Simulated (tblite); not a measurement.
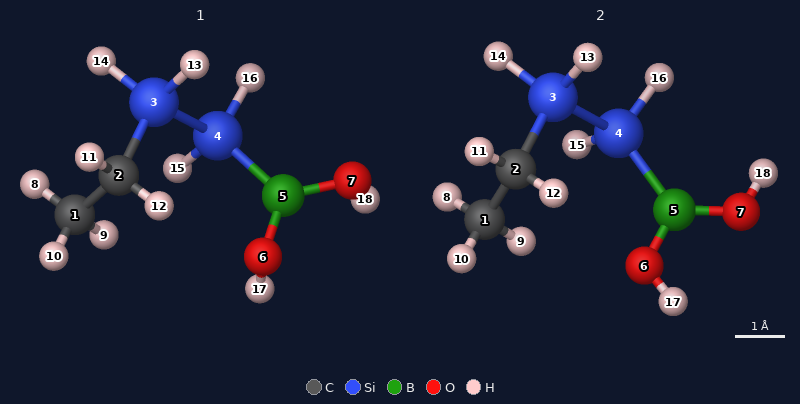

Two geometries of C2H11BO2Si2, drawn at one scale. One is the start of a relaxation, the other its converged end. A ball-and-stick model, seen at a tilt.

The calculation used GFN2-xTB geometry optimisation, gas phase (tblite 0.8.0). 

### Which of the two is the end point?

Structure 2 is the relaxed one. The energy falls by 1.617 eV in 158 geometry steps. The largest moves after the best rigid fit, 0.72 Å, are those of O6 and O7. Largest moves by element: O 0.72 Å, H 0.64 Å, B 0.48 Å, C 0.23 Å, Si 0.10 Å. Near-neighbour distances that change, for instance: B5–O6 1.462 → 1.351 Å, B5–O7 1.455 → 1.364 Å, Si3–Si4 2.248 → 2.320 Å, Si4–B5 1.933 → 1.974 Å. Bond angles that change, for instance: B5–O7–H18 105.3° → 117.8°, B5–O6–H17 105.4° → 115.1°, H15–Si4–H16 110.3° → 101.7°. Groups turn about B5–O6 by about 90°, B5–O7 by about 90°. The run took 2 s on 1 thread of Arm Neoverse N1, on a shared host.
